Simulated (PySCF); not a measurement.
# SCS-MP2/cc-pVTZ run of CO2 (carbon dioxide)

What is the vertical ionisation energy of CO2 (carbon dioxide) at SCS-MP2/cc-pVTZ? The job is set up through a Python script.

The results are computed with PySCF 2.14.0.

6 further runs of the same task are left out: 6 set aside as unsound or not needed.

**1. The molecule**

CO2: 3 atoms, total charge 0, spin state singlet. SMILES: `O=C=O`. Geometry: relaxed at GFN2-xTB.

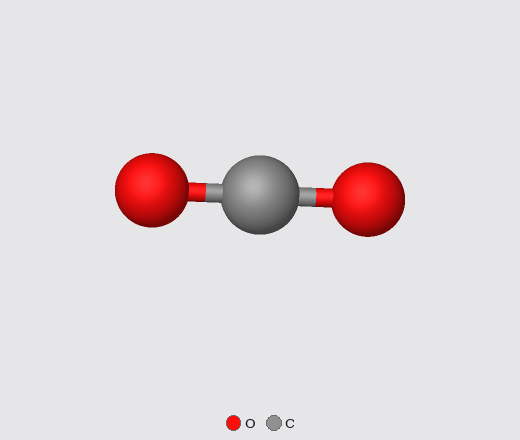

Viewed from a chosen angle; oxygen red, carbon grey.

**2. A single-point energy at SCS-MP2/cc-pVTZ**

Contents of job.py:

```python
from pyscf import gto, scf, mp

molecule = gto.M(
    atom=[
    ('O', (0.367370, -1.079490, 0.087210)),
    ('C', (0.000170, 0.000090, 0.000100)),
    ('O', (-0.367540, 1.079400, -0.087300)),
],
    basis='cc-pvtz',
    charge=0,
    max_memory=1860,
    verbose=4,
)

mf = scf.RHF(molecule)
mf.conv_tol = 1e-10
mf.kernel()
if not mf.converged:
    mf = mf.newton().run(mf.mo_coeff, mf.mo_occ)

pt = mp.MP2(mf, frozen=3).run()
e_final = mf.e_tot + 1.2 * pt.e_corr_os + pt.e_corr_ss / 3
print(f'total energy: {e_final:.8f} hartree')
```

The run is started by

```bash
$ OMP_NUM_THREADS=1 python job.py
```

What it wrote:

```text
PySCF version 2.14.0

[INPUT] num. atoms = 3
[INPUT] num. electrons = 22
[INPUT] charge = 0
[INPUT] spin (= nelec alpha-beta = 2S) = 0
[INPUT] symmetry False subgroup None
[INPUT] Mole.unit = angstrom
[INPUT] Symbol           X                Y                Z      unit          X                Y                Z       unit  Magmom
[INPUT]  1 O      0.367370000000  -1.079490000000   0.087210000000 AA    0.694228686381  -2.039940454207   0.164803015323 Bohr   0.0
[INPUT]  2 C      0.000170000000   0.000090000000   0.000100000000 AA    0.000321253441   0.000170075351   0.000188972612 Bohr   0.0
[INPUT]  3 O     -0.367540000000   1.079400000000  -0.087300000000 AA   -0.694549939823   2.039770378856  -0.164973090675 Bohr   0.0

nuclear repulsion = 59.2289582621296
number of shells = 27
number of NR pGTOs = 126
number of NR cGTOs = 90
basis = cc-pvtz
ecp = {}

******** <class 'pyscf.scf.hf.RHF'> ********
method = RHF
initial guess = minao
damping factor = 0
level_shift factor = 0
DIIS = <class 'pyscf.scf.diis.CDIIS'>
diis_start_cycle = 1
diis_space = 8
diis_damp = 0
SCF conv_tol = 1e-10
SCF conv_tol_grad = None
SCF max_cycles = 50
direct_scf = True
direct_scf_tol = 1e-13
Set gradient conv threshold to 1e-05
Initial guess from minao.
init E= -188.347380209632
  HOMO = -0.483593464236343  LUMO = 0.132528953612042  gap/eV = 16.76554
cycle= 1 E= -187.599093040038  delta_E= 0.748  |g|= 0.763  |ddm|= 1.58
  HOMO = -0.533593043707609  LUMO = 0.146431356707222  gap/eV = 18.50441
cycle= 2 E= -187.66502954301  delta_E= -0.0659  |g|= 0.526  |ddm|= 0.51
  HOMO = -0.555431288852081  LUMO = 0.173388315415716  gap/eV = 19.83219
cycle= 3 E= -187.709155660212  delta_E= -0.0441  |g|= 0.0428  |ddm|= 0.187
  HOMO = -0.541284204503627  LUMO = 0.179352926429821  gap/eV = 19.60954
cycle= 4 E= -187.709589057194  delta_E= -0.000433  |g|= 0.0114  |ddm|= 0.03
  HOMO = -0.543558776984149  LUMO = 0.178194924187821  gap/eV = 19.63992
cycle= 5 E= -187.709638436096  delta_E= -4.94e-05  |g|= 0.00246  |ddm|= 0.0111
  HOMO = -0.543453655912744  LUMO = 0.178052740126899  gap/eV = 19.63319
cycle= 6 E= -187.709641653392  delta_E= -3.22e-06  |g|= 0.000518  |ddm|= 0.00282
  HOMO = -0.543448266035465  LUMO = 0.178070756711147  gap/eV = 19.63353
cycle= 7 E= -187.70964174282  delta_E= -8.94e-08  |g|= 0.000101  |ddm|= 0.000392
  HOMO = -0.543432617637272  LUMO = 0.178078766140073  gap/eV = 19.63332
cycle= 8 E= -187.709641745574  delta_E= -2.75e-09  |g|= 2.07e-05  |ddm|= 7.97e-05
  HOMO = -0.543431845636567  LUMO = 0.178078676920359  gap/eV = 19.63330
cycle= 9 E= -187.709641745653  delta_E= -7.92e-11  |g|= 1.13e-05  |ddm|= 1.77e-05
  HOMO = -0.543431798788452  LUMO = 0.178078562494182  gap/eV = 19.63330
cycle= 10 E= -187.709641745676  delta_E= -2.31e-11  |g|= 5.27e-07  |ddm|= 6.83e-06
  HOMO = -0.543431907908259  LUMO = 0.178078492553174  gap/eV = 19.63330
Extra cycle  E= -187.709641745676  delta_E= -1.99e-13  |g|= 2.08e-07  |ddm|= 8.79e-07
converged SCF energy = -187.709641745676

******** <class 'pyscf.mp.mp2.RMP2'> ********
nocc = 8, nmo = 87
frozen orbitals 3
E(RMP2) = -188.305661372679  E_corr = -0.59601962700257
E(SCS-RMP2) = -188.28628245713  E_corr = -0.576640711453575
E_corr(same-spin) = -0.159903278018664
E_corr(oppo-spin) = -0.436116348983906
total energy: -188.28628246 hartree
```

Run time: 2 s. Hardware: 1 thread of Arm Neoverse V1, shared host; peak memory 0.2 GiB.

**3. The doublet cation**

Contents of input.xyz:

```xyz
3

O      0.367370    -1.079490     0.087210
C      0.000170     0.000090     0.000100
O     -0.367540     1.079400    -0.087300
```

Contents of run.py:

```python
from pyscf import gto, scf, mp

mol = gto.Mole()
mol.atom = 'input.xyz'
mol.basis = 'cc-pvtz'
mol.charge = 1
mol.max_memory = 1860
mol.verbose = 3
mol.spin = 1
mol.build()

mf = scf.UHF(mol)
mf.conv_tol = 1e-10
mf.kernel()
if not mf.converged:
    mf = mf.newton().run(mf.mo_coeff, mf.mo_occ)

pt = mp.MP2(mf, frozen=3).run()
e_final = mf.e_tot + 1.2 * pt.e_corr_os + pt.e_corr_ss / 3
print('Final energy', e_final)
```

The run is started by

```bash
$ OMP_NUM_THREADS=1 python run.py
```

What it wrote:

```text
converged SCF energy = -187.251456534765  <S^2> = 0.93572829  2S+1 = 2.177823
E(UMP2) = -187.769597728483  E_corr = -0.518141193718683
E(SCS-UMP2) = -187.753965188231  E_corr = -0.502508653466367
Final energy -187.75396518823112
```

Wall time 3.3 s (1 thread of Arm Neoverse V1, shared host); peak memory 0.2 GiB.

**4. Summary of results**

At SCS-MP2/cc-pVTZ, 3 core orbitals frozen:

```
                                                                  quantity          value
                                                 singlet CO2: total energy  -188.28628 Eh
                         singlet CO2: dipole moment (Hartree–Fock density)         0.00 D
                          singlet CO2: HOMO energy (Hartree–Fock orbitals)      -14.79 eV
                          singlet CO2: LUMO energy (Hartree–Fock orbitals)        4.85 eV
                        singlet CO2: HOMO–LUMO gap (Hartree–Fock orbitals)       19.63 eV
                  singlet CO2: correlation energy (3 core orbitals frozen)     -576.6 mEh
                                              doublet cation: total energy  -187.75397 Eh
doublet cation: HOMO energy (Hartree–Fock orbitals) (highest over α and β)      -24.73 eV
 doublet cation: LUMO energy (Hartree–Fock orbitals) (lowest over α and β)      -10.37 eV
               doublet cation: correlation energy (3 core orbitals frozen)     -502.5 mEh
                         doublet cation: ⟨S²⟩ of the reference determinant          0.936
                        vertical ionisation energy (to the doublet cation)      14.485 eV
```

Removing an electron at fixed nuclei costs 14.49 eV (334 kcal/mol). ⟨S²⟩ (doublet cation) is 0.94 where a pure doublet has 0.75: the reference is spin-contaminated.
